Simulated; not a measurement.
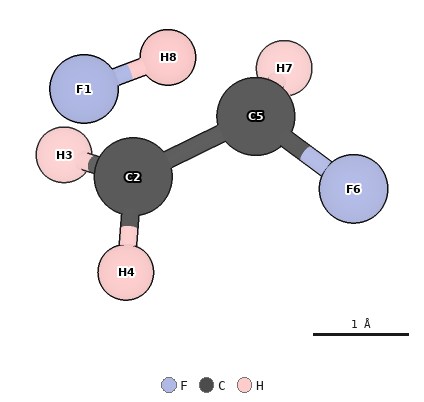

**Figure 1.** The input geometry (ball-and-stick view, seen at a tilt; atoms are numbered from 1 in the order of the input). Bond lengths as drawn: C–C 1.44 Å, C–F 1.38 Å, C–H 1.09 to 1.10 Å and F–H 0.96 Å.

**Run report: C$_{2}$H$_{4}$F$_{2}$, geometry relaxation**

The run: geometry relaxation of C$_{2}$H$_{4}$F$_{2}$. Method and program: RKS CAM-B3LYP-D4/def2-SVP.

The input holds or restrains some coordinates. Figures and captions count atoms from 1; the log counts them from 0 in places.

## Log
```
The last accepted step is kept in [file] (removed where the run ends without a failure and the disk answers)
Engine: dft, aarch64-unknown-linux-gnu
Functional definition: CAM-B3LYP
  parameter alpha = 0.19
  parameter beta = 0.46
  parameter omega = 0.33/bohr
  parameter ac = 0.81
  exchange = (1 - alpha - beta)*b88_x + beta*b88_x_sr(omega) + alpha*exact_x + beta*exact_x_lr(omega)
  correlation = (1 - ac)*vwn5_c + ac*lyp_c
these checks for a lower state are left out or cut short: stability, starts, cluster_reference, orbital_swaps, neighbouring_geometries, increment
835 factors; integrals over basis functions are off by at most 2.4e-4 eV
236 factors; integrals over basis functions are off by at most 6.1e-7 eV
mean field evaluation 1: about -7558.4849 eV, gradient 3.0e1 eV
mean field evaluation 2: about -7559.3193 eV, gradient 2.5e1 eV
mean field evaluation 4: about -7560.3149 eV, gradient 1.4e0 eV
mean field evaluation 8: about -7560.3418 eV, gradient 3.3e-2 eV
mean field evaluation 16: about -7560.3418 eV, gradient 7.5e-6 eV
mean field -7560.34179563 eV, -277.8374364056 hartree, gradient 7.5e-6 eV, S^2 0.000000; 0 other end points of the search recorded, 0 dependent functions left out
the calculation of the forces begins
reference -7560.34188161 eV, -277.8374395653 hartree; 17, 17 occupied and 59, 59 virtual orbitals, 835 factors
relax step   1: F+E_penalty+E_count = -7560.41671154 eV  Δ(F+E_penalty+E_count) = +0.000e0 eV  max|allowed force component| = 7.668e-1 eV/Å  Δτ_max = 0.0000 Å  (14 SCF iters, accepted)
  distance F 0 - H 7 held at 0.961000 Å   reaction = -5.2607e0 eV/Å
  distance F 0 - C 1 held at 1.578999 Å   reaction = -2.7072e0 eV/Å
these checks for a lower state are left out or cut short: stability, starts, cluster_reference, orbital_swaps, neighbouring_geometries, increment
835 factors; integrals over basis functions are off by at most 2.4e-4 eV
236 factors; integrals over basis functions are off by at most 6.1e-7 eV
mean field -7560.41350122 eV, -277.8400715375 hartree, gradient 2.1e-6 eV, S^2 0.000000; 0 other end points of the search recorded, 0 dependent functions left out
the calculation of the forces begins
reference -7560.41358700 eV, -277.8400746900 hartree; 17, 17 occupied and 59, 59 virtual orbitals, 835 factors
relax step   2: F+E_penalty+E_count = -7560.48830524 eV  Δ(F+E_penalty+E_count) = -7.159e-2 eV  max|allowed force component| = 6.082e-1 eV/Å  Δτ_max = 0.0457 Å  (21 SCF iters, accepted)
  distance F 0 - H 7 held at 0.961000 Å   reaction = -4.3424e0 eV/Å
  distance F 0 - C 1 held at 1.578999 Å   reaction = -3.1375e0 eV/Å
these checks for a lower state are left out or cut short: stability, starts, cluster_reference, orbital_swaps, neighbouring_geometries, increment
835 factors; integrals over basis functions are off by at most 2.5e-4 eV
236 factors; integrals over basis functions are off by at most 6.0e-7 eV
mean field -7560.49241271 eV, -277.8429714814 hartree, gradient 1.5e-6 eV, S^2 0.000000; 0 other end points of the search recorded, 0 dependent functions left out
the calculation of the forces begins
reference -7560.49249783 eV, -277.8429746095 hartree; 17, 17 occupied and 59, 59 virtual orbitals, 835 factors
relax step   3: F+E_penalty+E_count = -7560.56731097 eV  Δ(F+E_penalty+E_count) = -7.901e-2 eV  max|allowed force component| = 4.521e-1 eV/Å  Δτ_max = 0.0928 Å  (21 SCF iters, accepted)
  distance F 0 - H 7 held at 0.961000 Å   reaction = -2.7196e0 eV/Å
  distance F 0 - C 1 held at 1.578999 Å   reaction = -4.1342e0 eV/Å
these checks for a lower state are left out or cut short: stability, starts, cluster_reference, orbital_swaps, neighbouring_geometries, increment
835 factors; integrals over basis functions are off by at most 2.7e-4 eV
236 factors; integrals over basis functions are off by at most 5.9e-7 eV
mean field evaluation 32: about -7560.3877 eV, gradient 5.2e0 eV
mean field -7560.50459109 eV, -277.8434190285 hartree, gradient 9.7e-7 eV, S^2 0.000000; 0 other end points of the search recorded, 0 dependent functions left out
the calculation of the forces begins
reference -7560.50467637 eV, -277.8434221626 hartree; 17, 17 occupied and 59, 59 virtual orbitals, 835 factors
relax step   4: F+E_penalty+E_count = -7560.57942045 eV  Δ(F+E_penalty+E_count) = -1.211e-2 eV  max|allowed force component| = 7.265e-1 eV/Å  Δτ_max = 0.0699 Å  (22 SCF iters, accepted)
  distance F 0 - H 7 held at 0.961000 Å   reaction = -1.8270e0 eV/Å
  distance F 0 - C 1 held at 1.578999 Å   reaction = -4.7957e0 eV/Å
these checks for a lower state are left out or cut short: stability, starts, cluster_reference, orbital_swaps, neighbouring_geometries, increment
835 factors; integrals over basis functions are off by at most 2.6e-4 eV
236 factors; integrals over basis functions are off by at most 5.8e-7 eV
mean field -7560.51783630 eV, -277.8439057810 hartree, gradient 2.6e-6 eV, S^2 0.000000; 0 other end points of the search recorded, 0 dependent functions left out
the calculation of the forces begins
reference -7560.51792148 eV, -277.8439089113 hartree; 17, 17 occupied and 59, 59 virtual orbitals, 835 factors
relax step   5: F+E_penalty+E_count = -7560.59264507 eV  Δ(F+E_penalty+E_count) = -1.322e-2 eV  max|allowed force component| = 5.317e-1 eV/Å  Δτ_max = 0.0398 Å  (21 SCF iters, accepted)
  distance F 0 - H 7 held at 0.961000 Å   reaction = -1.3583e0 eV/Å
  distance F 0 - C 1 held at 1.578999 Å   reaction = -5.1675e0 eV/Å
these checks for a lower state are left out or cut short: stability, starts, cluster_reference, orbital_swaps, neighbouring_geometries, increment
835 factors; integrals over basis functions are off by at most 2.6e-4 eV
236 factors; integrals over basis functions are off by at most 5.8e-7 eV
mean field -7560.51816984 eV, -277.8439180383 hartree, gradient 1.6e-6 eV, S^2 0.000000; 0 other end points of the search recorded, 0 dependent functions left out
the calculation of the forces begins
reference -7560.51825489 eV, -277.8439211637 hartree; 17, 17 occupied and 59, 59 virtual orbitals, 835 factors
relax step   6: F+E_penalty+E_count = -7560.59292433 eV  Δ(F+E_penalty+E_count) = -2.793e-4 eV  max|allowed force component| = 3.169e-1 eV/Å  Δτ_max = 0.0305 Å  (21 SCF iters, accepted)
  distance F 0 - H 7 held at 0.961000 Å   reaction = -1.2428e0 eV/Å
  distance F 0 - C 1 held at 1.578999 Å   reaction = -5.2737e0 eV/Å
these checks for a lower state are left out or cut short: stability, starts, cluster_reference, orbital_swaps, neighbouring_geometries, increment
835 factors; integrals over basis functions are off by at most 2.6e-4 eV
236 factors; integrals over basis functions are off by at most 5.8e-7 eV
mean field -7560.52236717 eV, -277.8440722874 hartree, gradient 1.6e-6 eV, S^2 0.000000; 0 other end points of the search recorded, 0 dependent functions left out
the calculation of the forces begins
reference -7560.52245223 eV, -277.8440754132 hartree; 17, 17 occupied and 59, 59 virtual orbitals, 835 factors
relax step   7: F+E_penalty+E_count = -7560.59721230 eV  Δ(F+E_penalty+E_count) = -4.288e-3 eV  max|allowed force component| = 7.247e-2 eV/Å  Δτ_max = 0.0260 Å  (22 SCF iters, accepted)
  distance F 0 - H 7 held at 0.961000 Å   reaction = -1.3435e0 eV/Å
  distance F 0 - C 1 held at 1.578999 Å   reaction = -5.1917e0 eV/Å
these checks for a lower state are left out or cut short: stability, starts, cluster_reference, orbital_swaps, neighbouring_geometries, increment
835 factors; integrals over basis functions are off by at most 2.6e-4 eV
236 factors; integrals over basis functions are off by at most 5.8e-7 eV
mean field evaluation 64: about -7560.5225 eV, gradient 9.2e-7 eV
mean field -7560.52251195 eV, -277.8440776081 hartree, gradient 1.0e-6 eV, S^2 0.000000; 0 other end points of the search recorded, 0 dependent functions left out
the calculation of the forces begins
reference -7560.52259705 eV, -277.8440807354 hartree; 17, 17 occupied and 59, 59 virtual orbitals, 835 factors
relax step   8: F+E_penalty+E_count = -7560.59736267 eV  Δ(F+E_penalty+E_count) = -1.504e-4 eV  max|allowed force component| = 1.595e-2 eV/Å  Δτ_max = 0.0057 Å  (15 SCF iters, accepted)
  distance F 0 - H 7 held at 0.961000 Å   reaction = -1.3744e0 eV/Å
  distance F 0 - C 1 held at 1.578999 Å   reaction = -5.1816e0 eV/Å
```

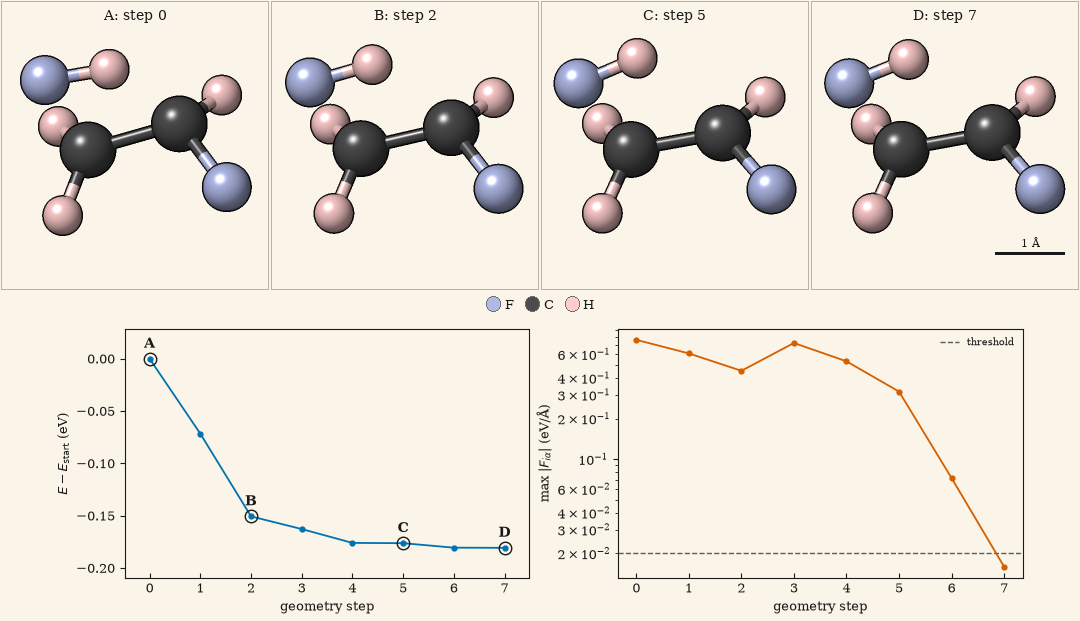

**Figure 2.** Frames of the restrained relaxation (ball-and-stick view, seen at a tilt) above the curves, on which the letters mark them (the first geometry is step 0 here and step 1 in the log).

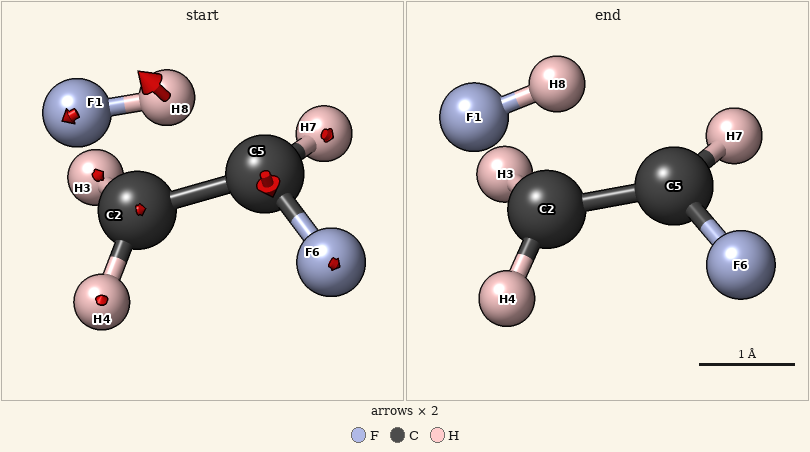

**Figure 3.** Before (left) and after (right) the restrained relaxation, at one scale (ball-and-stick view, seen at a tilt). The red arrows give the displacements, magnified 2 times. The largest move after the best rigid fit is that of H8, 0.24 Å. Largest moves by element: H 0.24 Å, C 0.18 Å, F 0.10 Å. Among the contacts that change: C2–C5 1.438 → 1.377 Å, C5–F6 1.375 → 1.370 Å, C5–H7 1.097 → 1.092 Å. Among the angles that change: C2–C5–H7 117.4° → 123.4°, C2–C5–F6 114.9° → 118.9°, H3–C2–C5 119.6° → 117.6°. After 7 geometry steps the energy has fallen by 0.181 eV. The largest force component goes from 0.77 to 0.016 eV/Å. (Atoms are counted from 1 in the order of the input.)

```
Total energy: -7560.59744777 eV, -277.8468314485 hartree
Atom 0 at    -1.330902    -0.417307     0.753490 Å, force    -4.505116    -0.749940     3.029919 eV/Å
Atom 1 at    -0.066853    -0.594112    -0.176112 Å, force     4.144277    -0.568269    -3.049262 eV/Å
Atom 2 at    -0.601902    -0.917621    -1.073138 Å, force     0.001722    -0.002952     0.005189 eV/Å
Atom 3 at     0.414133    -1.396564     0.392967 Å, force     0.002651     0.003991    -0.004327 eV/Å
Atom 4 at     0.541985     0.640524    -0.207715 Å, force     0.015946    -0.006295     0.006406 eV/Å
Atom 5 at     1.604327     0.877377     0.624742 Å, force    -0.011403    -0.001492    -0.009938 eV/Å
Atom 6 at     0.525776     1.295658    -1.080920 Å, force     0.000218    -0.000481     0.002336 eV/Å
Atom 7 at    -1.086667     0.512044     0.766786 Å, force     0.351706     1.325438     0.019676 eV/Å
Dipole moment:    -0.436375    -0.204649    -0.146671 e Å
Checks for a lower state left out: stability, starts, cluster_reference, orbital_swaps, neighbouring_geometries, increment
```

## Trajectory as extended XYZ (Å, eV, eV/Å), 8 frames, from step=1 to step=8
```
8
Properties=species:S:1:pos:R:3:forces:R:3 step=1 energy=-7560.41671
F    -1.3182   -0.3200    0.7532   -4.7089  -4.4638   2.1668
C    -0.0881   -0.6414   -0.1832    2.2675   0.1528  -1.5349
H    -0.6006   -0.9764   -1.0899   -0.0766   0.0271   0.0595
H     0.4435   -1.4262    0.3646   -0.0810   0.0141   0.0749
C     0.4110    0.7051   -0.1055    0.7668  -0.3373  -0.7242
F     1.5513    0.8577    0.6478    0.0779   0.0272   0.0816
H     0.4748    1.2748   -1.0403    0.0040   0.0105  -0.0092
H    -0.8738    0.5263    0.6535    1.7503   4.5694  -0.1145
8
Properties=species:S:1:pos:R:3:forces:R:3 step=2 energy=-7560.48830
F    -1.3311   -0.3529    0.7545   -4.3284  -3.5271   2.1774
C    -0.0877   -0.6243   -0.1802    2.7139   0.0248  -1.8534
H    -0.6072   -0.9607   -1.0822   -0.0261   0.0320   0.0226
H     0.4354   -1.4119    0.3719   -0.0445   0.0076   0.0403
C     0.4328    0.7073   -0.1215    0.3777  -0.6082  -0.4507
F     1.5680    0.8621    0.6419   -0.0360   0.0245   0.0290
H     0.4993    1.2732   -1.0587   -0.0388   0.0269   0.0526
H    -0.9097    0.5071    0.6743    1.3823   4.0195  -0.0180
8
Properties=species:S:1:pos:R:3:forces:R:3 step=3 energy=-7560.56731
F    -1.3338   -0.3983    0.7569   -4.2547  -2.0097   2.5789
C    -0.0772   -0.5933   -0.1792    3.2467  -0.8660  -2.4210
H    -0.6087   -0.9284   -1.0735    0.0156   0.0193  -0.0355
H     0.4277   -1.3873    0.3820   -0.0005  -0.0021  -0.0245
C     0.4748    0.6820   -0.1592    0.4521  -0.0094  -0.0596
F     1.5867    0.8610    0.6362   -0.1646   0.0468  -0.0674
H     0.5223    1.2652   -1.0796   -0.0237   0.1640  -0.0277
H    -0.9919    0.4989    0.7166    0.7291   2.6570   0.0567
8
Properties=species:S:1:pos:R:3:forces:R:3 step=4 energy=-7560.57942
F    -1.3308   -0.4157    0.7607   -4.3012  -1.1688   2.8212
C    -0.0729   -0.5975   -0.1763    3.8556  -0.3087  -2.9483
H    -0.6120   -0.9297   -1.0715    0.0837   0.0682   0.0622
H     0.4158   -1.3959    0.3873    0.0539  -0.0558   0.0422
C     0.5196    0.6603   -0.1889    0.0424   0.1458  -0.5232
F     1.5986    0.8714    0.6419   -0.2169  -0.0160  -0.2066
H     0.5342    1.3031   -1.1037   -0.0021  -0.4700   0.7265
H    -1.0527    0.5041    0.7505    0.4845   1.8052   0.0261
8
Properties=species:S:1:pos:R:3:forces:R:3 step=5 energy=-7560.59264
F    -1.3290   -0.4200    0.7573   -4.4161  -0.7294   3.0046
C    -0.0694   -0.5933   -0.1790    4.2951  -0.3156  -2.9828
H    -0.6076   -0.9225   -1.0702   -0.0078   0.0127  -0.0608
H     0.4137   -1.3966    0.3892   -0.0009   0.0436  -0.0141
C     0.5430    0.6479   -0.2140   -0.0436  -0.5317   0.4830
F     1.6049    0.8800    0.6319   -0.1917  -0.0294  -0.1978
H     0.5328    1.2943   -1.0821    0.0148   0.2077  -0.2510
H    -1.0884    0.5103    0.7670    0.3500   1.3421   0.0190
8
Properties=species:S:1:pos:R:3:forces:R:3 step=6 energy=-7560.59292
F    -1.3363   -0.4264    0.7514   -4.4878  -0.6285   3.0277
C    -0.0655   -0.5969   -0.1700    4.3209  -0.2564  -3.1195
H    -0.5998   -0.8993   -1.0763    0.0219  -0.0880   0.0730
H     0.4128   -1.4000    0.4022   -0.0245   0.0048  -0.0643
C     0.5502    0.6392   -0.2071   -0.1528  -0.3169   0.0954
F     1.6203    0.8846    0.6060    0.0473  -0.0233   0.1337
H     0.5298    1.2912   -1.0761   -0.0542   0.0887  -0.1753
H    -1.1116    0.5077    0.7700    0.3291   1.2197   0.0293
8
Properties=species:S:1:pos:R:3:forces:R:3 step=7 energy=-7560.59721
F    -1.3317   -0.4192    0.7538   -4.5003  -0.7251   3.0387
C    -0.0670   -0.5926   -0.1755    4.1388  -0.6059  -3.0653
H    -0.6016   -0.9138   -1.0729   -0.0066  -0.0186  -0.0090
H     0.4146   -1.3953    0.3921    0.0012  -0.0080   0.0068
C     0.5418    0.6402   -0.2086    0.0725   0.0505   0.0298
F     1.6040    0.8783    0.6253   -0.0375  -0.0063  -0.0307
H     0.5287    1.2920   -1.0842   -0.0056   0.0094   0.0093
H    -1.0889    0.5105    0.7701    0.3375   1.3040   0.0204
8
Properties=species:S:1:pos:R:3:forces:R:3 step=8 energy=-7560.59736
F    -1.3309   -0.4173    0.7535   -4.5051  -0.7499   3.0299
C    -0.0669   -0.5941   -0.1761    4.1443  -0.5683  -3.0493
H    -0.6019   -0.9176   -1.0731    0.0017  -0.0030   0.0052
H     0.4141   -1.3966    0.3930    0.0027   0.0040  -0.0043
C     0.5420    0.6405   -0.2077    0.0159  -0.0063   0.0064
F     1.6043    0.8774    0.6247   -0.0114  -0.0015  -0.0099
H     0.5258    1.2957   -1.0809    0.0002  -0.0005   0.0023
H    -1.0867    0.5120    0.7668    0.3517   1.3254   0.0197
```

The run was set up as follows.

## Input
```yaml
crystal:
  periodic: [false, false, false]
  atoms:
    - { symbol: F, position_ang: [-1.318172, -0.319972, 0.753187] }
    - { symbol: C, position_ang: [-0.088094, -0.641379, -0.183213] }
    - { symbol: H, position_ang: [-0.600584, -0.976409, -1.089869] }
    - { symbol: H, position_ang: [0.443456, -1.426166, 0.364596] }
    - { symbol: C, position_ang: [0.41098, 0.705094, -0.105506] }
    - { symbol: F, position_ang: [1.551304, 0.857728, 0.647799] }
    - { symbol: H, position_ang: [0.4748, 1.274848, -1.040347] }
    - { symbol: H, position_ang: [-0.873792, 0.526255, 0.653453] }
basis:
  gaussian: { orbitals: def2-SVP }
hamiltonian:
  xc: { name: CAM-B3LYP }
  dispersion: d4
output:
  forces: true
relax:
  f_tol: 0.02
  max_steps: 50
  escape_saddle: false
  constraints: [{ distance: [0, 7] }, { distance: [0, 1] }]
scf:
  lower_state_search: "off"
```

Run as:
```bash
dft run input.yaml --threads 1 --pin off --max-ram 2560MiB --backend cpu --events-out ev --progress --plain --runs-dir out
```

## Key numbers

| quantity | value |
| --- | --- |
| outcome | converged under the restraints of the input |
| total energy | −7560.5974 eV |
| mean-field energy | −7560.5226 eV |
| largest force (length of the vector) at the end, held atoms and coordinates included | 5.481 eV/Å |
| hardware | 1 thread of Arm Neoverse V1, 24 GiB of memory available, shared host |
| wall time | 17 s |
| peak memory | 0.14 GiB |
